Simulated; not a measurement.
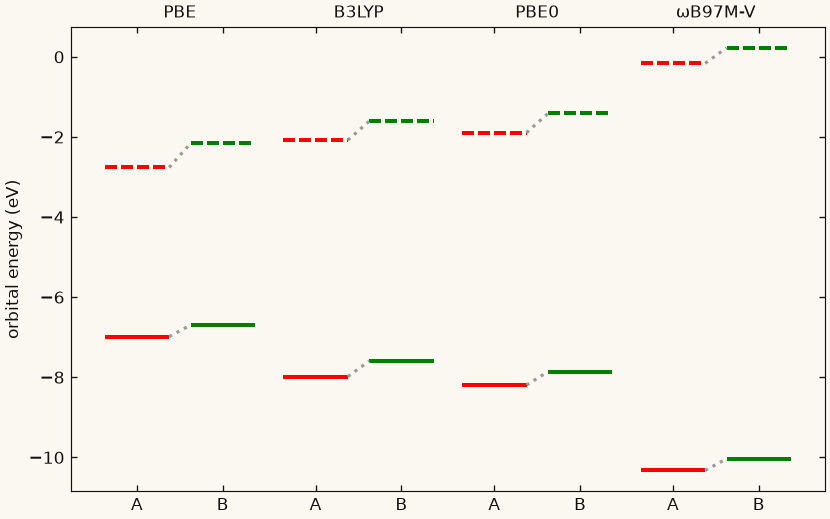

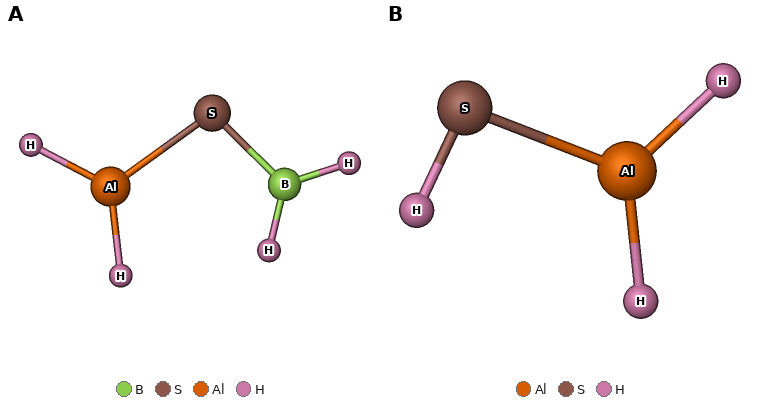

One change: A, AlBH₄S (SMILES B[S][AlH2]), becomes B, AlH₃S (SMILES [AlH2][SH]). BH₂ on S is replaced by H. HOMO (solid) and LUMO (dashed) computed in def2-TZVPP at PBE0-D4/def2-TZVP geometries, both minima by their frequencies, gas phase. Empty levels above zero depend strongly on the basis.

Question: What does the change do to HOMO and LUMO?

Answer: PBE: the HOMO rises by 0.29 eV, the LUMO rises by 0.60 eV, and the separation goes from 4.22 to 4.54 eV. B3LYP: the HOMO rises by 0.39 eV, the LUMO rises by 0.47 eV, and the separation goes from 5.90 to 5.99 eV. PBE0: the HOMO rises by 0.33 eV, the LUMO rises by 0.48 eV, and the separation goes from 6.30 to 6.45 eV. ωB97M-V: the HOMO rises by 0.29 eV, the LUMO rises by 0.39 eV, and the separation goes from 10.16 to 10.26 eV.

Question: Do the functionals agree on the effect?

Answer: They agree on the direction for both levels; the HOMO shift lies between 0.29 and 0.39 eV and the LUMO shift between 0.39 and 0.60 eV, while the separations themselves differ by up to 5.9 eV between functionals.
